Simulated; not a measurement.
# Relaxation around Zn on the In site in InP

Zn on the In site in InP, a crystal with space group F4̄3m: charge state −1, in a supercell of 64 atoms whose total spin moment was set to 2 μB. The atoms were relaxed with PBE.

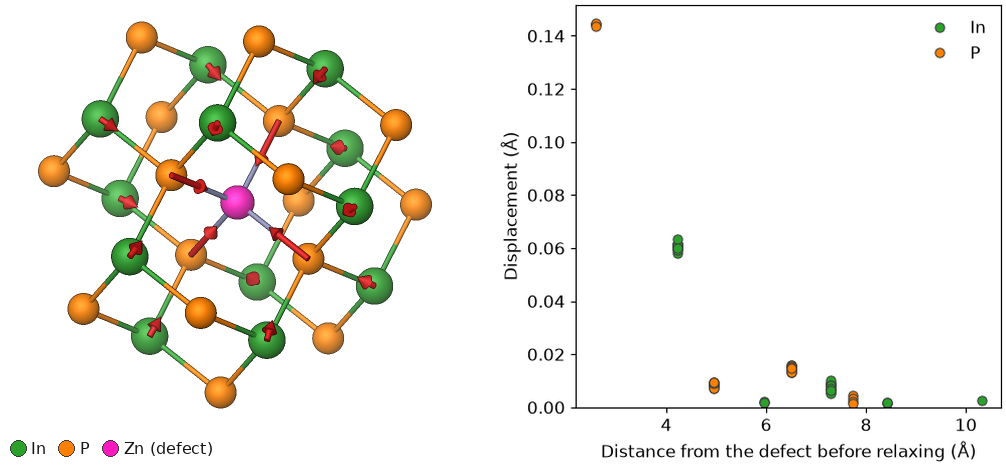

Left: the surroundings of the defect before relaxing, with arrows 10 times as long as the displacements. Right: how far each other atom moves.

The nearest neighbours of the Zn atom are four P. Their distance from it shrinks from 2.58 to 2.44 Å on average. The largest displacement of another atom is 0.14 Å; beyond 6.0 Å, half the shortest distance between a defect and its periodic image, no atom moves by more than 0.02 Å.

Measured cost: 2.5 min on 4 threads of Arm Neoverse V1, shared host (relaxation of atoms, PBE, spin-polarised, ZnIn31P32, 64 atoms, charge -1, k-mesh 1×1×1, cutoff 420 eV).
